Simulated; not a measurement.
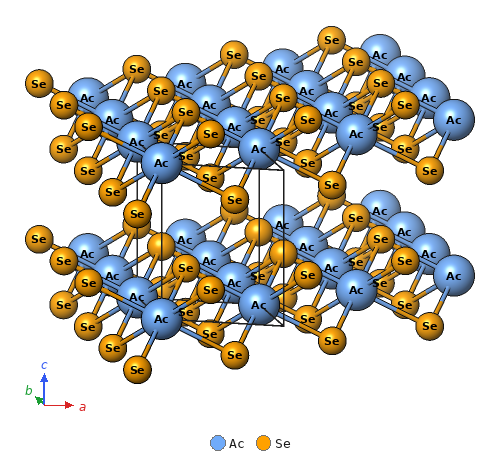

System AcSe₂ (space group P-3m1, No. 164); source of the atomic positions: coordinates from a relaxation at fixed volume with DFT PBE, scalar-relativistic, plane waves, PAW; the starting structure was generated, so it need not be a known form of this composition.

Bonds are taken as Ac–Se below 3.5 Å; no other contact counts. Simplification: prune 0- and 1-connected atoms, fold 2-connected ones into links.

Q: What kind of net remains, and which atoms are its nodes?

A: A binodal (3,6)-connected, two-periodic (layers) net: Se is a 3-connected node; Ac is a 6-connected node, in the ratio 2:1.

Q: Name the underlying net.

A: It is the kgd net, known from the layers of CdI2 (1T type).

Q: How do the layers lie?

A: The layers lie parallel to (001).

Q: How many nodes does the smallest cycle have?

A: Four.

Time and hardware: a run of the PBE fixed-volume relaxation behind this (3 atoms in its input) needed 18 s of wall time on 2 threads of Arm Neoverse V2, with a peak memory of 0.73 GiB. The host was shared with other jobs. The program was a development build.
